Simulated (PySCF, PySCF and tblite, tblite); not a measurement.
# C₇H₁₂GeN₂: telling isomers apart by computed NMR, part 2 of 4

PySCF and tblite. Atoms count from 0.

### 6 GFN2-xTB relaxation, isomer B, conformer 1

Job settings and geometry (Å):

```
{"job": {"xc": "GFN2-xTB", "basis": "xTB", "kind": "relax"}, "charge": 0, "multiplicity": 1}
C     -1.720200    -1.439300     1.004800
C     -1.203900    -0.311200     0.091200
C     -1.655400    -0.528000    -1.339700
C      0.314300    -0.226400     0.141900
N      1.035300    -1.392500     0.183100
C      2.388400    -1.393800     0.179800
C      3.079200    -0.178700     0.145700
N      2.382900     0.983200     0.105300
C      1.022200     0.990400     0.092800
Ge     0.138400     2.708900     0.000900
H     -1.396100    -2.434800     0.644600
H     -1.372200    -1.291100     2.048000
H     -2.844800    -1.420900     1.028600
H     -1.645000     0.624800     0.475300
H     -1.310700     0.317400    -1.983000
H     -1.273000    -1.480200    -1.735800
H     -2.773300    -0.542100    -1.385200
H      2.933100    -2.335000     0.210200
H      4.159500    -0.159100     0.160700
H     -0.820900     2.740300    -1.206600
H     -0.655100     2.962000     1.308800
H      1.206800     3.825700    -0.172400
```

What it wrote:

```text
step      E/eV     max force
  0    -784.94058    1.986
  1    -785.15136    0.878
  2    -785.22181    0.659
  3    -785.27658    0.529
  4    -785.30615    0.503
  5    -785.32567    0.277
  6    -785.33598    0.232
  7    -785.34188    0.197
  8    -785.34535    0.204
  9    -785.34779    0.135
 10    -785.34973    0.110
 11    -785.35140    0.079
 12    -785.35262    0.088
 13    -785.35336    0.063
 14    -785.35391    0.067
 15    -785.35448    0.074
 16    -785.35519    0.072
 17    -785.35598    0.075
 18    -785.35669    0.057
 19    -785.35721    0.054
 20    -785.35753    0.053
 21    -785.35775    0.048
 22    -785.35796    0.042
 23    -785.35824    0.069
 24    -785.35865    0.082
 25    -785.35914    0.067
 26    -785.35958    0.050
 27    -785.35989    0.037
 28    -785.35989    0.037
 29    -785.36001    0.033
 30    -785.36032    0.028
 31    -785.36039    0.027
 32    -785.36055    0.021
 33    -785.36062    0.022
 34    -785.36071    0.020
 35    -785.36079    0.021
 36    -785.36087    0.024
 37    -785.36093    0.020
 38    -785.36101    0.019
 39    -785.36109    0.023
 40    -785.36118    0.024
 41    -785.36128    0.027
 42    -785.36139    0.025
 43    -785.36148    0.023
 44    -785.36156    0.021
 45    -785.36162    0.023
 46    -785.36167    0.023
 47    -785.36172    0.021
 48    -785.36179    0.026
 49    -785.36187    0.032
 50    -785.36194    0.025
 51    -785.36200    0.014
 52    -785.36204    0.019
 53    -785.36209    0.019
 54    -785.36214    0.019
 55    -785.36220    0.018
 56    -785.36225    0.013
 57    -785.36229    0.015
 58    -785.36232    0.015
 59    -785.36235    0.014
 60    -785.36237    0.011
 61    -785.36240    0.010
 62    -785.36242    0.012
 63    -785.36244    0.014
 64    -785.36247    0.015
 65    -785.36249    0.017
 66    -785.36252    0.019
 67    -785.36255    0.014
 68    -785.36257    0.009
 69    -785.36258    0.010
 70    -785.36259    0.011
 71    -785.36260    0.011
 72    -785.36262    0.011
 73    -785.36264    0.013
 74    -785.36266    0.012
 75    -785.36269    0.016
 76    -785.36272    0.015
 77    -785.36275    0.011
 78    -785.36278    0.014
 79    -785.36281    0.016
 80    -785.36286    0.023
 81    -785.36292    0.021
 82    -785.36296    0.012
 83    -785.36298    0.009
 84    -785.36300    0.010
 85    -785.36301    0.009
 86    -785.36302    0.007
 87    -785.36303    0.006
 88    -785.36304    0.007
 89    -785.36305    0.009
 90    -785.36307    0.009
 91    -785.36308    0.010
 92    -785.36310    0.010
 93    -785.36312    0.010
 94    -785.36314    0.009
 95    -785.36315    0.009
 96    -785.36317    0.009
 97    -785.36318    0.009
 98    -785.36320    0.009
 99    -785.36322    0.010
100    -785.36323    0.010
101    -785.36325    0.009
102    -785.36326    0.008
103    -785.36328    0.009
104    -785.36330    0.011
105    -785.36332    0.011
106    -785.36335    0.009
107    -785.36336    0.008
108    -785.36337    0.007
109    -785.36339    0.008
110    -785.36340    0.010
111    -785.36342    0.009
112    -785.36344    0.009
113    -785.36347    0.012
114    -785.36349    0.012
115    -785.36352    0.010
116    -785.36353    0.010
117    -785.36354    0.009
118    -785.36356    0.007
119    -785.36357    0.006
120    -785.36357    0.005
121    -785.36358    0.005
122    -785.36358    0.004
```

Gain 0.423 eV; displacement 0.13 Å root mean square.

GFN2-xTB relaxation, isomer B, conformer 2:

Job settings and geometry (Å):

```
{"job": {"xc": "GFN2-xTB", "basis": "xTB", "kind": "relax"}, "charge": 0, "multiplicity": 1}
C     -1.580300     0.691600    -1.443500
C     -1.336100    -0.316600    -0.335500
C     -1.964200     0.094400     1.007300
C      0.141100    -0.676800    -0.227600
N      0.503800    -1.903900    -0.705900
C      1.783900    -2.338900    -0.710700
C      2.783500    -1.516100    -0.191100
N      2.454300    -0.296400     0.308700
C      1.171200     0.150700     0.305900
Ge     0.887700     1.900500     1.082000
H     -2.684800     0.846800    -1.571500
H     -1.125700     1.668200    -1.217800
H     -1.183100     0.317400    -2.393000
H     -1.864000    -1.249100    -0.634100
H     -3.068300    -0.097800     0.972500
H     -1.543600    -0.477900     1.861300
H     -1.855500     1.186300     1.196300
H      2.031900    -3.318700    -1.107900
H      3.813100    -1.843600    -0.166400
H      0.131600     1.782800     2.426000
H      2.279100     2.502300     1.422300
H      0.213900     2.914200     0.122000
```

What it wrote:

```text
step      E/eV     max force
  0    -784.82430    1.894
  1    -785.03496    0.871
  2    -785.10241    0.671
  3    -785.16036    0.558
  4    -785.19167    0.545
  5    -785.21736    0.280
  6    -785.23161    0.268
  7    -785.24152    0.325
  8    -785.24803    0.334
  9    -785.25336    0.225
 10    -785.25811    0.160
 11    -785.26258    0.131
 12    -785.26618    0.162
 13    -785.26869    0.136
 14    -785.27070    0.094
 15    -785.27279    0.127
 16    -785.27531    0.135
 17    -785.27830    0.136
 18    -785.28129    0.133
 19    -785.28366    0.105
 20    -785.28527    0.087
 21    -785.28648    0.088
 22    -785.28760    0.094
 23    -785.28874    0.112
 24    -785.28979    0.091
 25    -785.29055    0.057
 26    -785.29098    0.042
 27    -785.29128    0.051
 28    -785.29158    0.058
 29    -785.29193    0.044
 30    -785.29231    0.048
 31    -785.29271    0.042
 32    -785.29313    0.045
 33    -785.29362    0.055
 34    -785.29416    0.061
 35    -785.29471    0.060
 36    -785.29518    0.050
 37    -785.29560    0.053
 38    -785.29606    0.052
 39    -785.29660    0.055
 40    -785.29720    0.054
 41    -785.29776    0.042
 42    -785.29820    0.053
 43    -785.29858    0.057
 44    -785.29902    0.055
 45    -785.29956    0.050
 46    -785.30008    0.062
 47    -785.30044    0.045
 48    -785.30065    0.028
 49    -785.30065    0.028
 50    -785.30072    0.024
 51    -785.30088    0.016
 52    -785.30091    0.016
 53    -785.30103    0.018
 54    -785.30110    0.020
 55    -785.30123    0.024
 56    -785.30136    0.027
 57    -785.30151    0.027
 58    -785.30163    0.023
 59    -785.30173    0.021
 60    -785.30183    0.021
 61    -785.30193    0.022
 62    -785.30203    0.020
 63    -785.30211    0.019
 64    -785.30218    0.016
 65    -785.30224    0.019
 66    -785.30230    0.016
 67    -785.30235    0.014
 68    -785.30240    0.014
 69    -785.30244    0.018
 70    -785.30249    0.020
 71    -785.30253    0.017
 72    -785.30258    0.013
 73    -785.30261    0.014
 74    -785.30265    0.016
 75    -785.30269    0.017
 76    -785.30275    0.018
 77    -785.30281    0.019
 78    -785.30287    0.017
 79    -785.30293    0.017
 80    -785.30298    0.017
 81    -785.30303    0.016
 82    -785.30307    0.017
 83    -785.30310    0.016
 84    -785.30313    0.012
 85    -785.30316    0.010
 86    -785.30318    0.013
 87    -785.30320    0.017
 88    -785.30323    0.013
 89    -785.30325    0.009
 90    -785.30326    0.008
 91    -785.30328    0.014
 92    -785.30331    0.017
 93    -785.30334    0.016
 94    -785.30337    0.013
 95    -785.30339    0.010
 96    -785.30341    0.013
 97    -785.30343    0.011
 98    -785.30345    0.009
 99    -785.30346    0.007
100    -785.30346    0.006
101    -785.30347    0.007
102    -785.30348    0.006
103    -785.30348    0.005
104    -785.30349    0.007
105    -785.30350    0.008
106    -785.30350    0.005
107    -785.30351    0.004
108    -785.30351    0.005
109    -785.30351    0.007
110    -785.30352    0.008
111    -785.30353    0.006
112    -785.30353    0.004
113    -785.30353    0.004
114    -785.30354    0.005
115    -785.30354    0.006
116    -785.30355    0.006
117    -785.30356    0.006
118    -785.30356    0.005
119    -785.30357    0.005
120    -785.30357    0.006
121    -785.30358    0.007
122    -785.30358    0.005
123    -785.30359    0.005
124    -785.30359    0.005
125    -785.30360    0.005
126    -785.30360    0.004
127    -785.30360    0.004
```

The energy fell by 0.479 eV, and the atoms moved 0.18 Å (root mean square).

### 7 Shieldings, isomer B, conformer 1: PBE0/6-31G*

Job settings and geometry (Å):

```
{"job": {"xc": "PBE0", "basis": "6-31G*", "kind": "nmr", "pop": false}, "charge": 0, "multiplicity": 1}
C     -1.722295    -1.390747     1.033475
C     -1.188936    -0.328918     0.076856
C     -1.617738    -0.625697    -1.362135
C      0.310531    -0.264944     0.119394
N      0.979687    -1.410127     0.135287
C      2.301296    -1.357533     0.130890
C      2.975799    -0.146790     0.101524
N      2.315028     1.000207     0.083537
C      0.987351     0.959123     0.095596
Ge     0.178506     2.736812     0.079943
H     -1.300305    -2.358825     0.778080
H     -1.446326    -1.153300     2.058429
H     -2.806221    -1.445980     0.968393
H     -1.582052     0.656526     0.366206
H     -1.242791     0.142243    -2.037634
H     -1.219028    -1.588394    -1.673638
H     -2.702238    -0.653916    -1.434580
H      2.818787    -2.307556     0.149306
H      4.055648    -0.084132     0.091815
H     -0.781427     2.908717    -1.055392
H     -0.597333     2.999646     1.332376
H      1.273648     3.732969    -0.038577
```

What it wrote:

```text
coarse grid: 83584 points
cycle   1  E = -2459.3939679643  dE =  9.472e-01  |g| = 5.241e-01  |ddm| = 4.639e+00
cycle   2  E = -2459.3864796938  dE =  7.488e-03  |g| = 5.796e-01  |ddm| = 9.955e-01
cycle   3  E = -2459.4468082951  dE = -6.033e-02  |g| = 7.236e-02  |ddm| = 5.303e-01
cycle   4  E = -2459.4476554332  dE = -8.471e-04  |g| = 3.788e-02  |ddm| = 8.212e-02
cycle   5  E = -2459.4479516784  dE = -2.962e-04  |g| = 4.967e-03  |ddm| = 3.661e-02
cycle   6  E = -2459.4479563050  dE = -4.627e-06  |g| = 2.077e-03  |ddm| = 7.357e-03
final grid: 177944 points
cycle   7  E = -2459.4480022326  dE =  1.986e-06  |g| = 3.573e-03  |ddm| = 5.684e-03
cycle   8  E = -2459.4479936179  dE =  8.615e-06  |g| = 6.857e-03  |ddm| = 1.007e-02
cycle   9  E = -2459.4480053274  dE = -1.171e-05  |g| = 5.484e-04  |ddm| = 6.846e-03
cycle  10  E = -2459.4480054039  dE = -7.651e-08  |g| = 5.507e-05  |ddm| = 5.997e-04
cycle  11  E = -2459.4480054047  dE = -7.349e-10  |g| = 1.099e-05  |ddm| = 6.580e-05
converged SCF energy = -2459.4480054047

GIAO shielding tensors (ppm)
atom      isotropic    diamagn.    paramagn.     s11        s22        s33       span
  0 C      175.604     248.582     -72.978    163.040    170.731    193.041     30.001
  1 C      158.058     247.754     -89.696    148.992    157.930    167.251     18.259
  2 C      170.699     249.754     -79.055    159.214    161.618    191.265     32.051
  3 C       35.917     254.112    -218.195    -51.719      2.440    157.030    208.749
  4 N      -50.493     329.527    -380.020   -337.794   -129.801    316.117    653.911
  5 C       58.164     256.395    -198.231    -38.688     54.144    159.038    197.727
  6 C       58.651     256.859    -198.208    -40.858     57.383    159.428    200.286
  7 N      -95.065     327.497    -422.562   -415.893   -167.025    297.723    713.616
  8 C       44.434     251.013    -206.579    -30.311     21.955    141.656    171.967
  9 Ge    1706.730    2761.796   -1055.066   1582.843   1735.563   1801.783    218.940
 10 H       30.253      31.099      -0.846     25.393     29.351     36.014     10.622
 11 H       31.179      31.014       0.165     26.924     29.169     37.444     10.519
 12 H       31.311      30.901       0.410     27.207     29.231     37.495     10.288
 13 H       29.263      35.120      -5.857     23.776     27.387     36.627     12.850
 14 H       31.072      32.020      -0.949     25.890     31.259     36.066     10.176
 15 H       31.156      31.705      -0.549     27.085     30.067     36.316      9.231
 16 H       31.074      31.418      -0.344     27.396     28.179     37.646     10.250
 17 H       23.831      28.816      -4.984     20.157     24.060     27.277      7.120
 18 H       23.796      27.607      -3.810     20.612     23.711     27.066      6.454
 19 H       27.883      31.369      -3.487     20.413     24.835     38.400     17.988
 20 H       27.896      31.043      -3.147     20.760     24.082     38.845     18.086
 21 H       28.130      29.954      -1.824     20.689     23.100     40.600     19.911
```

It took 36 s on 1 thread of Arm Neoverse V1, shared host; peak memory 1 GiB.

Key values: HOMO -6.70 eV, LUMO -1.13 eV; dipole 0.68 D.

### 8 Shieldings, isomer B, conformer 2: PBE0/6-31G*

Job settings and geometry (Å):

```
{"job": {"xc": "PBE0", "basis": "6-31G*", "kind": "nmr", "pop": false}, "charge": 0, "multiplicity": 1}
C     -1.575975     0.616935    -1.482156
C     -1.356265    -0.397064    -0.357230
C     -1.963510     0.093613     0.953735
C      0.110517    -0.712518    -0.236543
N      0.461681    -1.900462    -0.717191
C      1.734303    -2.254829    -0.677453
C      2.694464    -1.408068    -0.147807
N      2.355703    -0.223361     0.331053
C      1.076605     0.146075     0.300184
Ge     0.959688     1.911707     1.139669
H     -2.638785     0.812228    -1.604529
H     -1.073923     1.555989    -1.254544
H     -1.183760     0.231396    -2.420705
H     -1.840965    -1.337500    -0.641865
H     -3.046920     0.131691     0.865120
H     -1.708477    -0.579764     1.769852
H     -1.608817     1.094289     1.199497
H      1.974495    -3.230721    -1.077807
H      3.743329    -1.669075    -0.103049
H      0.464225     1.802097     2.548022
H      2.348747     2.441595     1.165677
H      0.063229     2.895133     0.447222
```

What it wrote:

```text
coarse grid: 83584 points
cycle   1  E = -2459.3891587687  dE =  9.473e-01  |g| = 5.217e-01  |ddm| = 4.643e+00
cycle   2  E = -2459.3840904387  dE =  5.068e-03  |g| = 5.687e-01  |ddm| = 9.792e-01
cycle   3  E = -2459.4414266862  dE = -5.734e-02  |g| = 6.739e-02  |ddm| = 5.001e-01
cycle   4  E = -2459.4420999200  dE = -6.732e-04  |g| = 3.837e-02  |ddm| = 7.537e-02
cycle   5  E = -2459.4424055977  dE = -3.057e-04  |g| = 5.745e-03  |ddm| = 3.892e-02
cycle   6  E = -2459.4424103337  dE = -4.736e-06  |g| = 3.675e-03  |ddm| = 9.806e-03
cycle   7  E = -2459.4424137326  dE = -3.399e-06  |g| = 7.002e-04  |ddm| = 4.240e-03
final grid: 177944 points
cycle   8  E = -2459.4425154807  dE =  1.808e-07  |g| = 1.239e-03  |ddm| = 3.204e-03
cycle   9  E = -2459.4425143541  dE =  1.127e-06  |g| = 2.444e-03  |ddm| = 3.773e-03
cycle  10  E = -2459.4425158644  dE = -1.510e-06  |g| = 1.429e-04  |ddm| = 2.519e-03
cycle  11  E = -2459.4425158693  dE = -4.891e-09  |g| = 2.377e-05  |ddm| = 1.721e-04
cycle  12  E = -2459.4425158694  dE = -1.273e-10  |g| = 7.153e-06  |ddm| = 2.649e-05
converged SCF energy = -2459.4425158694

GIAO shielding tensors (ppm)
atom      isotropic    diamagn.    paramagn.     s11        s22        s33       span
  0 C      173.105     249.795     -76.690    163.057    165.260    190.998     27.941
  1 C      156.336     244.817     -88.481    137.800    156.666    174.541     36.741
  2 C      174.146     250.706     -76.560    165.124    168.552    188.762     23.637
  3 C       35.317     252.858    -217.540    -49.433     -0.147    155.532    204.965
  4 N      -59.213     328.275    -387.488   -334.445   -132.402    289.208    623.653
  5 C       59.154     256.661    -197.506    -36.618     55.018    159.062    195.680
  6 C       59.460     256.178    -196.718    -40.524     58.353    160.552    201.076
  7 N      -96.805     327.155    -423.960   -419.442   -170.535    299.563    719.005
  8 C       45.797     250.764    -204.967    -32.110     14.883    154.618    186.727
  9 Ge    1691.307    2761.725   -1070.418   1541.282   1737.084   1795.554    254.272
 10 H       31.111      31.200      -0.089     27.438     28.139     37.756     10.318
 11 H       30.848      32.571      -1.723     25.389     31.824     35.332      9.944
 12 H       31.082      31.133      -0.051     26.740     29.372     37.133     10.393
 13 H       28.994      32.436      -3.441     25.196     26.770     35.017      9.820
 14 H       30.983      31.359      -0.377     26.781     28.639     37.528     10.747
 15 H       31.031      31.695      -0.664     28.217     28.332     36.545      8.327
 16 H       30.758      33.543      -2.784     25.307     30.444     36.524     11.217
 17 H       23.933      28.024      -4.091     20.469     24.306     27.023      6.554
 18 H       23.790      27.514      -3.723     20.650     23.665     27.056      6.406
 19 H       27.840      30.789      -2.949     21.028     24.077     38.415     17.387
 20 H       27.908      30.259      -2.351     20.207     23.041     40.477     20.270
 21 H       27.607      31.261      -3.654     19.886     25.178     37.757     17.871
```

It took 37 s on 1 thread of Arm Neoverse V1, shared host; peak memory 1 GiB.

This run: HOMO -6.70 eV, LUMO -1.09 eV; dipole 0.66 D.

### 9 Boltzmann average, isomer B: properties at PBE0/6-31G*

Job settings and geometry (Å):

```
{"job": {"study": "conf", "smiles": "CC(C)c1nccn[c]1[GeH3]", "search": {"seed": 4830, "n_embed": 60, "ff_keep": 14, "window": 2.5, "nmax": 6, "temps": [250, 298.15, 350], "t_ref": 298.15, "order": 0.001}, "level": {"nmr": {"xc": "PBE0", "basis": "6-31G*"}}, "kind": "conf"}, "charge": 0, "multiplicity": 1}
C     -1.722295    -1.390747     1.033475
C     -1.188936    -0.328918     0.076856
C     -1.617738    -0.625697    -1.362135
C      0.310531    -0.264944     0.119394
N      0.979687    -1.410127     0.135287
C      2.301296    -1.357533     0.130890
C      2.975799    -0.146790     0.101524
N      2.315028     1.000207     0.083537
C      0.987351     0.959123     0.095596
Ge     0.178506     2.736812     0.079943
H     -1.300305    -2.358825     0.778080
H     -1.446326    -1.153300     2.058429
H     -2.806221    -1.445980     0.968393
H     -1.582052     0.656526     0.366206
H     -1.242791     0.142243    -2.037634
H     -1.219028    -1.588394    -1.673638
H     -2.702238    -0.653916    -1.434580
H      2.818787    -2.307556     0.149306
H      4.055648    -0.084132     0.091815
H     -0.781427     2.908717    -1.055392
H     -0.597333     2.999646     1.332376
H      1.273648     3.732969    -0.038577
```

What it wrote:

```text
conformer  sym    E(xTB)   E(DFT)   G(298.15 K)  weight  dipole/D
    1     C1      0.000    0.000    0.000   0.9971    0.676
    2     C1      1.383    3.093    3.455   0.0029    0.663

mean shielding (ppm) by class
class atoms           250 K   298.15 K      350 K
  0 C  0,2          173.152    173.153    173.155
  1 C  1            158.056    158.053    158.047
  2 C  3             35.916     35.915     35.913
  3 N  4            -50.502    -50.518    -50.548
  4 C  5             58.166     58.167     58.171
  5 C  6             58.652     58.653     58.656
  6 N  7            -95.067     -95.07    -95.076
  7 C  8             44.435     44.437     44.442
  8 Ge 9           1706.713   1706.684   1706.631
  9 H  10,11,12      31.007     31.007     31.007
 10 H  13            29.263     29.263     29.262
 11 H  17            23.831     23.832     23.832
 12 H  18            23.796     23.796     23.796
 13 H  19,20,21      27.969     27.969     27.968
```

The search (ETKDG and KDG, UFF, GFN2-xTB) embedded 60 structures, kept 2 distinct ones after the force field and 2 after xTB; 2 were carried on (window 2.5 kcal/mol at the search's own energies). Energies: PBE0/6-31G* with D3(BJ).

Conformer by conformer (298 K):

```csv
no.,group,mirror pair,ΔE xTB,ΔE DFT,ΔG,weight (%),μ (D),C0–C1–C3–N4 (°),"A, B, C (GHz)"
1,C1,yes,0.00,0.00,0.00,99.7,0.68,43,"1.17, 0.80, 0.53"
2,C1,yes,1.38,3.09,3.46,0.3,0.66,-105,"1.16, 0.87, 0.56"
```

Energies in kcal/mol. ΔG holds xTB vibrations and rotation, symmetry numbers and mirror pairs.

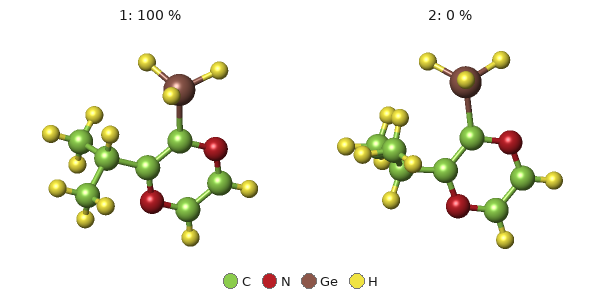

The conformers with their weights.

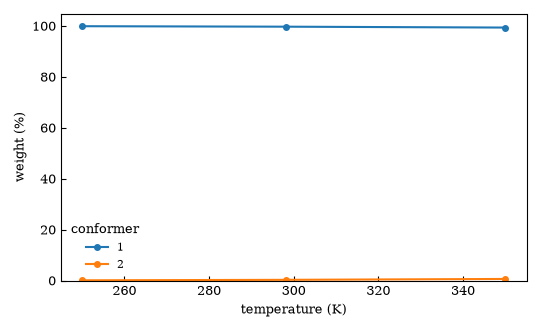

Weights against temperature.

How the weights hang on the way they are made:

```csv
scheme,1,2,mean μ (D)
DFT free energy,100,0,0.68
"DFT energy, symmetry counted",99,1,0.68
DFT energy alone,99,1,0.68
"xTB energy, symmetry counted",91,9,0.68
xTB free energy,95,5,0.68
lowest conformer only,100,0,0.68
equal weights,50,50,0.67
```

Shifts against references run at the same level (¹³C TMS 196.4, ¹H TMS 32.41, ¹⁵N NH3 261.4 ppm of shielding), by class of atoms, at 298 K:

```csv
atoms,environment,no. 1,no. 2,average
C3,substituted aromatic carbon next to a ring nitrogen,160.5,161.1,160.5
C8,substituted aromatic carbon next to a ring nitrogen,152.0,150.6,152.0
C5,aromatic CH next to a ring nitrogen,138.2,137.2,138.2
C6,aromatic CH next to a ring nitrogen,137.7,136.9,137.7
C1,sp3 CH on an aromatic ring,38.3,40.1,38.3
"C0, C2",methyl carbon,23.2,22.8,23.2
H18,hydrogen on an aromatic CH next to a ring nitrogen,8.62,8.62,8.62
H17,hydrogen on an aromatic CH next to a ring nitrogen,8.58,8.48,8.58
"H19, H20, H21",hydrogen on a germanium bonded to C,4.44,4.63,4.44
H13,hydrogen on an sp3 CH on an aromatic ring,3.15,3.42,3.15
"H10, H11, H12 and 3 more",hydrogen on a methyl carbon,1.40,1.44,1.40
N7,pyridine-type ring nitrogen,356.5,358.2,356.5
N4,pyridine-type ring nitrogen,311.9,320.6,311.9
Ge9,"germanium bonded to C, 3 H",1707 (σ),1691 (σ),1707 (σ)
```

Effective distances for nuclear Overhauser effects, ⟨r⁻⁶⟩^(−1/6) over all pairs of two classes (Å): H17···H18 2.54; H10···H13 2.60; H13···H19 2.92; H10···H19 4.36.

(Part 2 of 4 ends here.)
